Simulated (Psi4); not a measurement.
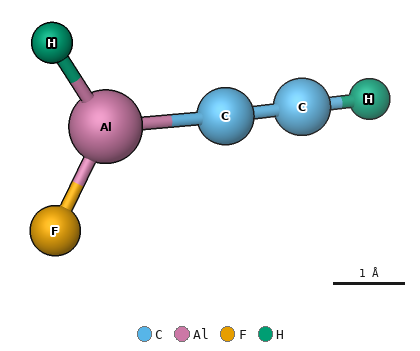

Figure 1. The input geometry (ball-and-stick view, seen at a tilt). Sticks mark near contacts. Bond lengths as drawn: Al–C 1.89 Å, Al–F 1.65 Å, Al–H 1.57 Å, C–C 1.21 Å and C–H 1.07 Å.

Molecular dynamics of C₂H₂AlF (part 1 of 2)

System: C₂H₂AlF, SMILES C#[C][AlH][F].
Method: BLYP/6-31G**, RKS, dispersion D4 (Psi4 1.11).

The geometry comes from this level: PBE0-D4/def2-TZVP.

The input (c2h2alf_ase.py):
```python
import numpy as np
from ase.calculators.psi4 import Psi4
from ase.io import read
from ase import units
from ase.md.velocitydistribution import MaxwellBoltzmannDistribution, Stationary
from ase.md.verlet import VelocityVerlet

a = read('c2h2alf.xyz')
calc = Psi4(atoms=a, method='blyp-d4', basis='6-31G**', memory='1600MB', num_threads=1, charge=0, multiplicity=1, label='psi4-calc')
a.calc = calc

MaxwellBoltzmannDistribution(a, temperature_K=600.0, rng=np.random.default_rng(38))
Stationary(a)
dyn = VelocityVerlet(a, 0.25 * units.fs)
def show():
    ep, ek = a.get_potential_energy(), a.get_kinetic_energy()
    print(f'step {dyn.nsteps:3d}  Epot {ep:14.6f}  Ekin {ek:9.6f}  Etot {ep + ek:14.6f} eV  T {a.get_temperature():7.1f} K')
dyn.attach(show)
dyn.run(15)
```

File c2h2alf.xyz:
```
6
C2H2AlF
C      1.661900    -0.284800    -0.787000
C      0.576900    -0.111600    -0.280500
Al    -1.100200     0.209700     0.538100
F     -2.307600    -0.871400     0.253900
H      2.617000    -0.441700    -1.236000
H     -1.405900     1.435700     1.465300
```

Machine: 1 thread of Intel Xeon @ 2.50GHz (Skylake/Cascade Lake), 64 GiB of memory available, shared host.

Launched with:
```bash
python c2h2alf_ase.py
```

Output:
```
gradient() will perform analytic gradient computation.

   => Loading Basis Set <=

    Name: 6-31G**
    Role: ORBITAL
    Keyword: BASIS

   => BLYP-D4(BJ,EEQ)ATM: Empirical Dispersion <=

        a1 =       0.444889
        a2 =       4.093301
       alp =      16.000000
        s6 =       1.000000
        s8 =       2.340767
        s9 =       1.000000
        ga =       3.000000
        gc =       2.000000
        wf =       6.000000

         ---------------------------------------------------------
                                   SCF
                              RKS Reference
                        1 Threads,   1525 MiB Core
         ---------------------------------------------------------

  ==> Geometry <==

    Molecular point group: c1
    Full point group: C1

    Geometry (in Angstrom), charge = 0, multiplicity = 1:

       Center              X                  Y                   Z               Mass
    ------------   -----------------  -----------------  -----------------  -----------------
         C            2.322298974956    -0.090155880109    -0.885394265267    12.000000000000
         C            1.219170728433     0.092031492358    -0.344190939950    12.000000000000
         AL          -0.495611034132     0.416179672555     0.432664549778    26.981538530000
         F           -1.660641705681    -0.656640429520     0.166184829258    18.998403162730
         H            3.247823230433    -0.307215023684    -1.352944949255     1.007825032230
         H           -0.842393390413     1.521160258617     1.277357281610     1.007825032230

  Running in c1 symmetry.

  Rotational constants: A =      0.83047  B =      0.10034  C =      0.08953 [cm^-1]
  Rotational constants: A =  24896.87007  B =   3007.98199  C =   2683.94648 [MHz]
  Nuclear repulsion =  120.439227746712518

  Charge       = 0
  Multiplicity = 1
  Electrons    = 36
  Nalpha       = 18
  Nbeta        = 18

  ==> Algorithm <==

  SCF Algorithm Type is DF.
  DIIS enabled.
  MOM disabled.
  Fractional occupation disabled.
  Guess Type is SAD.
  Energy threshold   = 1.00e-08
  Density threshold  = 1.00e-08
  Integral threshold = 1.00e-12

  ==> Primary Basis <==

  Basis Set: 6-31G**
    Blend: 6-31G**
    Number of shells: 32
    Number of basis functions: 74
    Number of Cartesian functions: 74
    Spherical Harmonics?: false
    Max angular momentum: 2

  ==> DFT Potential <==

   => LibXC <=

    Version 7.1.2

   => Composite Functional: BLYP-D4BJEEQATM <=

    BLYP GGA Exchange-Correlation Functional

    Deriv               =              1
    GGA                 =           TRUE
    Meta                =          FALSE

    Exchange Hybrid     =          FALSE
    MP2 Hybrid          =          FALSE

   => Exchange Functionals <=

    1.0000     XC_GGA_X_B88

   => Correlation Functionals <=

    1.0000     XC_GGA_C_LYP

   => LibXC Density Thresholds  <==

    XC_GGA_C_LYP:  1.00E-14
    XC_GGA_X_B88:  1.00E-15

   => Molecular Quadrature <=

    Radial Scheme          =       TREUTLER
    Pruning Scheme         =           NONE
    Nuclear Scheme         =       TREUTLER

    Blocking Scheme        =         OCTREE
    BS radius alpha        =              1
    Pruning alpha          =              1
    Radial Points          =             75
    Spherical Points       =            302
    Total Points           =         131209
    Total Blocks           =           1049
    Max Points             =            256
    Max Functions          =             72
    Weights Tolerance      =       1.00E-15

   => Loading Basis Set <=

    Name: (6-31G** AUX)
    Role: JKFIT
    Keyword: DF_BASIS_SCF

  ==> Integral Setup <==

  DFHelper Memory: AOs need 0.019 GiB; user supplied 0.907 GiB.
  SCF_SUBTYPE=INCORE selected. In-core MEM_DF algorithm will be used.
  Using in-core AOs.

  ==> MemDFJK: Density-Fitted J/K Matrices <==

    J tasked:                   Yes
    K tasked:                    No
    wK tasked:                   No
    Memory [MiB]:               928
    Algorithm:                 Core
    Schwarz Cutoff:           1E-12
    Mask sparsity (%):       4.5289
    Fitting Condition:        1E-10

   => Auxiliary Basis Set <=

  Basis Set: (6-31G** AUX)
    Blend: CC-PVDZ-JKFIT
    Number of shells: 126
    Number of basis functions: 423
    Number of Cartesian functions: 423
    Spherical Harmonics?: false
    Max angular momentum: 3

  Cached 100.0% of DFT collocation blocks in 0.211 [GiB].

  Minimum eigenvalue in the overlap matrix is 8.6603435852E-04.
  Reciprocal condition number of the overlap matrix is 1.4345668015E-04.
    Using symmetric orthogonalization.

  ==> Pre-Iterations <==

  SCF Guess: Superposition of Atomic Densities via on-the-fly atomic UHF (no occupation information).

   -------------------------
    Irrep   Nso     Nmo
   -------------------------
     A         74      74
   -------------------------
    Total      74      74
   -------------------------

  ==> Iterations <==

                           Total Energy        Delta E     RMS |[F,P]|

   @DF-RKS iter SAD:  -418.87837688881928   -4.18878e+02   0.00000e+00
   @DF-RKS iter   1:  -419.31121429246059   -4.32837e-01   1.09080e-02 DIIS/ADIIS
   @DF-RKS iter   2:  -418.64149684842903    6.69717e-01   1.91927e-02 DIIS/ADIIS
   @DF-RKS iter   3:  -419.58265536060736   -9.41159e-01   4.24907e-03 DIIS/ADIIS
   @DF-RKS iter   4:  -419.60834866341122   -2.56933e-02   3.18866e-03 DIIS/ADIIS
   @DF-RKS iter   5:  -419.63421429556359   -2.58656e-02   1.46879e-03 DIIS/ADIIS
   @DF-RKS iter   6:  -419.63952953137937   -5.31524e-03   1.50952e-04 DIIS/ADIIS
   @DF-RKS iter   7:  -419.63961605887749   -8.65275e-05   2.84658e-05 DIIS
   @DF-RKS iter   8:  -419.63961912188449   -3.06301e-06   3.57133e-06 DIIS
   @DF-RKS iter   9:  -419.63961917209394   -5.02095e-08   5.09316e-07 DIIS
   @DF-RKS iter  10:  -419.63961917293454   -8.40600e-10   1.37057e-07 DIIS
   @DF-RKS iter  11:  -419.63961917300901   -7.44649e-11   1.11954e-08 DIIS
   @DF-RKS iter  12:  -419.63961917300890    1.13687e-13   1.41065e-09 DIIS
  Energy and wave function converged.

  ==> Post-Iterations <==

   Electrons on quadrature grid:
      Ntotal   =   35.9999614096 ; deviation = -3.859e-05

    Orbital Energies [Eh]
    ---------------------

    Doubly Occupied:

       1A    -55.460234     2A    -24.266705     3A     -9.940812
       4A     -9.915553     5A     -3.945169     6A     -2.559957
       7A     -2.553604     8A     -2.551166     9A     -1.030015
      10A     -0.655376    11A     -0.490231    12A     -0.408460
      13A     -0.353635    14A     -0.340218    15A     -0.336899
      16A     -0.289869    17A     -0.245040    18A     -0.240824

    Virtual:

      19A     -0.072397    20A     -0.028177    21A      0.009319
      22A      0.031576    23A      0.055379    24A      0.090349
      25A      0.097605    26A      0.143924    27A      0.173813
      28A      0.258905    29A      0.271926    30A      0.407439
      31A      0.432835    32A      0.482143    33A      0.514175
      34A      0.530451    35A      0.554303    36A      0.597466
      37A      0.671075    38A      0.692085    39A      0.700915
      40A      0.730850    41A      0.833952    42A      1.009392
      43A      1.080831    44A      1.122195    45A      1.204905
      46A      1.224844    47A      1.263341    48A      1.397599
      49A      1.430695    50A      1.502379    51A      1.503223
      52A      1.512152    53A      1.606017    54A      1.793931
      55A      1.802801    56A      1.852566    57A      1.853545
      58A      1.904340    59A      1.955623    60A      2.025020
      61A      2.029765    62A      2.062275    63A      2.110643
      64A      2.190188    65A      2.281474    66A      2.515560
      67A      2.631596    68A      2.744487    69A      2.788401
      70A      2.816422    71A      3.527124    72A      4.089036
      73A      4.186476    74A      4.705479

    Final Occupation by Irrep:
              A
    DOCC [    18 ]
    NA   [    18 ]
    NB   [    18 ]

  @DF-RKS Final Energy:  -419.63961917300890

   => Energetics <=

    Nuclear Repulsion Energy =            120.4392277467125183
    One-Electron Energy =                -819.8127188219784784
    Two-Electron Energy =                 320.4229115015939442
    DFT Exchange-Correlation Energy =     -40.6815867958972888
    Empirical Dispersion Energy =          -0.0074528034396244
    VV10 Nonlocal Energy =                  0.0000000000000000
    Total Energy =                       -419.6396191730088958

Computation Completed

Properties will be evaluated at   0.000000,   0.000000,   0.000000 [a0]

Properties computed using the SCF density matrix

 Multipole Moments:

 ------------------------------------------------------------------------------------
     Multipole            Electronic (a.u.)      Nuclear  (a.u.)        Total (a.u.)
 ------------------------------------------------------------------------------------

 L = 1.  Multiply by 2.5417464519 to convert [e a0] to [Debye]
 Dipole X            :         -3.7283630            4.2812298            0.5528668
 Dipole Y            :         -1.1369299            1.3715080            0.2345781
 Dipole Z            :          0.5429002           -0.6288938           -0.0859937
 Magnitude           :                                                    0.6066989

 ------------------------------------------------------------------------------------

	total time  =          3 seconds =       0.05 minutes

         ------------------------------------------------------------
                                   SCF GRAD
         ------------------------------------------------------------

  ==> Geometry <==

    Molecular point group: c1
    Full point group: C1

    Geometry (in Angstrom), charge = 0, multiplicity = 1:

       Center              X                  Y                   Z               Mass
    ------------   -----------------  -----------------  -----------------  -----------------
         C            2.322298974956    -0.090155880109    -0.885394265267    12.000000000000
         C            1.219170728433     0.092031492358    -0.344190939950    12.000000000000
         AL          -0.495611034132     0.416179672555     0.432664549778    26.981538530000
         F           -1.660641705681    -0.656640429520     0.166184829258    18.998403162730
         H            3.247823230433    -0.307215023684    -1.352944949255     1.007825032230
         H           -0.842393390413     1.521160258617     1.277357281610     1.007825032230

  Nuclear repulsion =  120.439227746712518

  ==> Basis Set <==

  Basis Set: 6-31G**
    Blend: 6-31G**
    Number of shells: 32
    Number of basis functions: 74
    Number of Cartesian functions: 74
    Spherical Harmonics?: false
    Max angular momentum: 2

  ==> DFJKGrad: Density-Fitted SCF Gradients <==
```

Cost: the Psi4 run behind this (6 atoms in its input) needed 78 s of wall time on one thread of Intel Xeon Platinum 8259CL (Skylake/Cascade Lake). The machine was shared with other jobs, which can slow a run.
